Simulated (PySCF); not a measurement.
# C₇H₇ClO: what the fields show

Input file:

```
{"job": {"kind": "uv", "xc": "CAM-B3LYP", "basis": "def2-SVPD", "nstates": 8, "ntriplets": 3}, "charge": 0, "multiplicity": 1}
C      2.630098    -0.870950     1.674824
C      1.997358    -0.641797     0.684816
C      1.185222    -0.356384    -0.471221
C      0.378009     0.965638    -0.458351
C     -0.928932     0.181465    -0.696360
C     -2.053460     0.363814     0.301324
Cl    -2.821968     1.965403     0.094122
C     -0.139972    -1.113392    -0.536327
O     -0.450622    -2.259781    -0.437439
H      3.203613    -1.078349     2.528080
H      1.774161    -0.504174    -1.379991
H      0.643339     1.678247    -1.234607
H      0.403712     1.461921     0.509268
H     -1.317693     0.286910    -1.712150
H     -1.682692     0.319619     1.325565
H     -2.827772    -0.389246     0.156087
```

Run with:

```sh
OMP_NUM_THREADS=1 python probes_run.py task.json out
```

Geometry: GFN2-xTB.

Level of theory: PySCF 2.14.0, CAM-B3LYP/def2-SVPD, SCF density, gas phase.

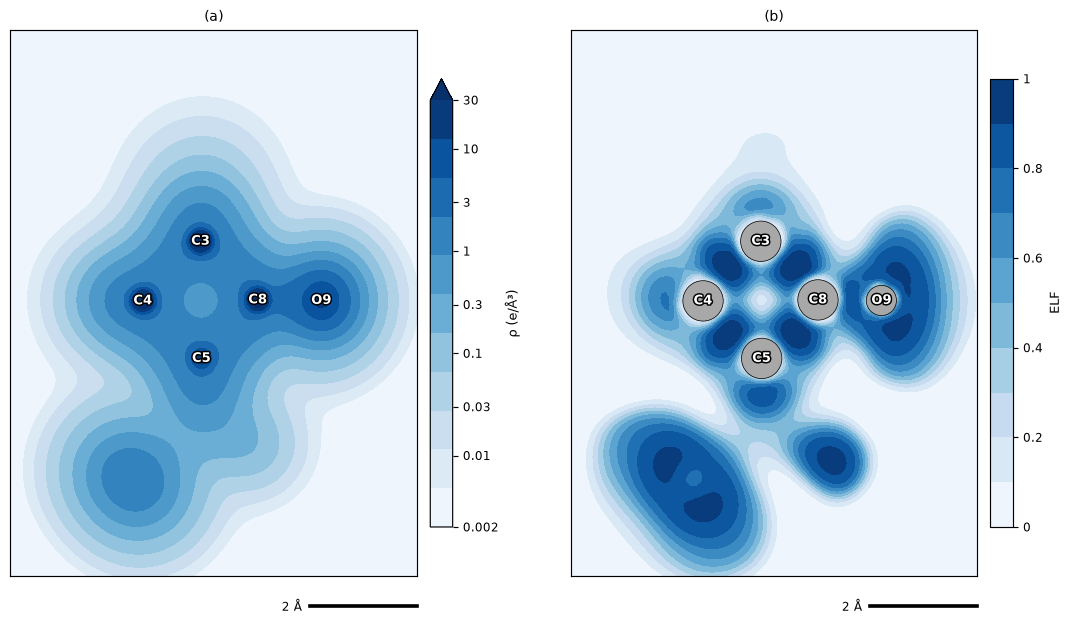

Figure 1. (a) electron density; (b) electron localisation function on the plane of atoms C4, C3 and C8. Grey discs cover the atomic cores in the ELF map.

Q: What do the fields say about this system?

A:
- Atoms in the plane: C and O.
- C–O (1.19 Å): ρ at the midpoint is about 3.5 e/Å³; the ELF peaks at about 0.90 between the atoms: a multiple bond.
- The ELF also peaks beside Cl7 and O9, away from the bonds: lone-pair regions.

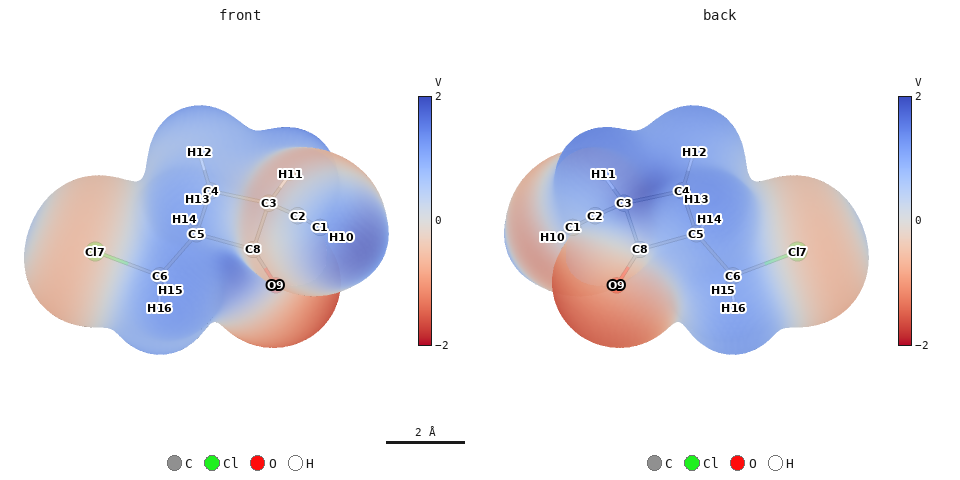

Figure 2. The molecular electrostatic potential painted on the density surface at 0.002 e/bohr³, seen from the front and from behind; red is negative and blue positive.

Q: Which sites attract a positive test charge, and which a negative one?

A: A positive charge is drawn to the negative regions and a negative charge to the positive ones. The most negative region (about −1.5 V, or −35 kcal/mol for a unit charge) lies over O9, the most positive (about +1.6 V, or +37 kcal/mol for a unit charge) over the C and H atoms. Cl7 shows a σ-hole: about +0.4 V, or +9 kcal/mol for a unit charge at the tip opposite its bond, against about −0.4 V, or −9 kcal/mol for a unit charge on its flanks. O9 is a likely acceptor of a hydrogen bond.

Q: How polar is the molecule by this calculation?

A: Its dipole moment is 1.85 D.

The TDDFT CAM-B3LYP/def2-SVPD run behind this (16 atoms in its input) took 3 min of wall time on one thread (processor not recorded).
